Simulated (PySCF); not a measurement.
# CASSCF(6,6)/def2-SVP run of GaNH4 (GaH2(NH2))

What is the vertical ionisation energy of GaNH4 (GaH2(NH2)) at CASSCF(6,6)/def2-SVP? Input form: a Python script.

The calculation is run with PySCF 2.14.0.

1 further run of the same task is left out (set aside as unsound or not needed).

### Step 1. The structure to begin with

The species is GaNH4 (6 atoms), meant as a singlet with charge 0. SMILES: `[H][Ga]([H])[NH2]`. Geometry: a GFN2-xTB relaxation, a rough one for these elements and not checked as a minimum.

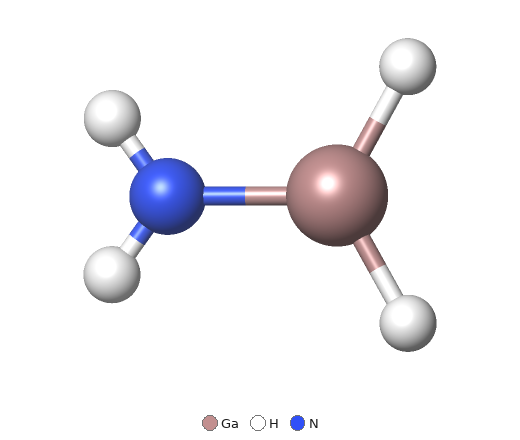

The structure, seen from a chosen angle (gallium pink, hydrogen white, nitrogen blue).

### Step 2. A single-point energy at CASSCF(6,6)/def2-SVP

calc.py reads:

```python
import numpy
from pyscf import gto, scf, mp, mcscf

molecule = gto.Mole()
molecule.atom = '''
Ga     0.424050     0.733460     0.007650
H      1.890040     0.754090     0.501460
H     -0.291350     2.018260    -0.474150
N     -0.478200    -0.825800    -0.001250
H     -1.435720    -0.951110    -0.308080
H     -0.108820    -1.728900     0.274370
'''
molecule.max_memory = 1860
molecule.verbose = 3
molecule.basis = 'def2-svp'
molecule.build()

mf = scf.RHF(molecule)
mf.conv_tol = 1e-10
mf.kernel()
if not mf.converged:
    mf = mf.newton().run(mf.mo_coeff, mf.mo_occ)

pt = mp.MP2(scf.addons.convert_to_uhf(mf)).run()
noons, natorbs = mcscf.addons.make_natural_orbitals(pt)
print('natural occupations', numpy.round(noons[:40], 4))
cas = mcscf.CASSCF(mf, 6, 6)
cas.fix_spin_(ss=0.0)
cas.natorb = True
cas.kernel(natorbs)
e_final = cas.e_tot
print('E(%s) = %.9f' % ('CASSCF', e_final))
```

Launch:

```
$ OMP_NUM_THREADS=1 python calc.py
```

The program printed:

```text
converged SCF energy = -1979.73816870967
E(UMP2) = -1980.18042602677  E_corr = -0.442257317103534
E(SCS-UMP2) = -1980.16213730479  E_corr = -0.423968595126872
natural occupations [2.     2.     2.     2.     2.     1.9998 1.9993 1.9988 1.9986 1.9986
 1.9897 1.9896 1.9896 1.9894 1.9892 1.9825 1.9764 1.9747 1.966  1.962
 1.9601 0.028  0.0263 0.0213 0.0171 0.0148 0.0145 0.0116 0.0114 0.0106
 0.0092 0.0083 0.0071 0.0066 0.006  0.0054 0.005  0.0043 0.0038 0.0037]
CASSCF energy = -1979.81123284501
CASCI E = -1979.81123284501  E(CI) = -11.0407316601595  S^2 = 0.0000000
E(CASSCF) = -1979.811232845
```

Run time: 6.9 s. Hardware: 1 thread of Arm Neoverse V1, shared host; peak memory 0.2 GiB.

### Step 3. The doublet cation, same level

calc.py reads:

```python
import numpy
from pyscf import gto, scf, mp, mcscf

system = gto.Mole()
system.atom = '''
Ga     0.424050     0.733460     0.007650
H      1.890040     0.754090     0.501460
H     -0.291350     2.018260    -0.474150
N     -0.478200    -0.825800    -0.001250
H     -1.435720    -0.951110    -0.308080
H     -0.108820    -1.728900     0.274370
'''
system.charge = 1
system.spin = 1
system.max_memory = 1860
system.basis = 'def2-svp'
system.verbose = 3
system.build()

myscf = system.ROHF()
myscf.conv_tol = 1e-10
myscf.kernel()
if not myscf.converged:
    myscf = myscf.newton().run(myscf.mo_coeff, myscf.mo_occ)

pt = mp.MP2(scf.addons.convert_to_uhf(myscf)).run()
noons, natorbs = mcscf.addons.make_natural_orbitals(pt)
print('natural occupations', numpy.round(noons[:40], 4))
cas = mcscf.CASSCF(myscf, 6, 5)
cas.fix_spin_(ss=0.75)
cas.natorb = True
cas.kernel(natorbs)
etot = cas.e_tot
print('Final energy', etot)
```

Launch:

```
$ OMP_NUM_THREADS=1 python calc.py
```

The program printed:

```text
converged SCF energy = -1979.43004386172
E(UMP2) = -1979.82256032503  E_corr = -0.392516463311188
E(SCS-UMP2) = -1979.80794705217  E_corr = -0.377903190447901
natural occupations [2.     2.     2.     2.     2.     1.9999 1.9993 1.9988 1.9986 1.9985
 1.9899 1.9895 1.9895 1.9894 1.9893 1.9836 1.9766 1.9743 1.9716 1.9701
 0.9924 0.0201 0.0175 0.0146 0.0143 0.0126 0.0116 0.0109 0.0103 0.0088
 0.0087 0.0079 0.0061 0.0054 0.0049 0.0039 0.0038 0.0037 0.0032 0.0031]
CASSCF energy = -1979.48172750830
CASCI E = -1979.48172750830  E(CI) = -10.7270719010733  S^2 = 0.7500000
Final energy -1979.4817275082992
```

It took 11 s on 1 thread of Arm Neoverse V1, shared host; peak memory 0.2 GiB.

### Step 4. Outcome

At CASSCF(6,6)/def2-SVP:

```
                                            quantity           value
                         singlet GaNH4: total energy  -1979.81123 Eh
 singlet GaNH4: dipole moment (Hartree–Fock density)          1.13 D
  singlet GaNH4: HOMO energy (Hartree–Fock orbitals)       -10.72 eV
  singlet GaNH4: LUMO energy (Hartree–Fock orbitals)         2.20 eV
singlet GaNH4: HOMO–LUMO gap (Hartree–Fock orbitals)        12.92 eV
                        doublet cation: total energy  -1979.48173 Eh
  vertical ionisation energy (to the doublet cation)        8.966 eV
```

In words: Removing an electron at fixed nuclei costs 8.97 eV (207 kcal/mol).
